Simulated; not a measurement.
The plutonium ion Pu³⁷⁺; electrons: [Kr] 4d10 4f11 (open shells shared over both j by 2j + 1). The calculation used the in-house radial solver at this level: Dirac Kohn-Sham, PBE, spin-unpolarised, spherical densities, finite nucleus.

Wanted: the large and small radial components of the 4f5/2 spinor.

The spinor has κ = 3: the large component has l = 3 and 0 radial nodes, the small one has l = 2. The small component carries 0.29 % of the norm; ⟨r⟩ = 0.313 bohr and the eigenvalue is −1618 eV.

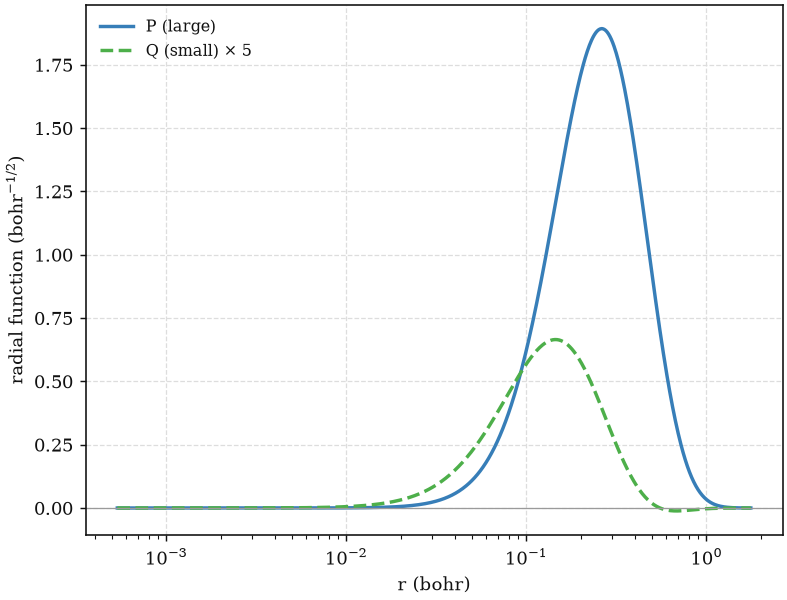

Timing: the run behind this took 0.16 s on one thread (processor not recorded).
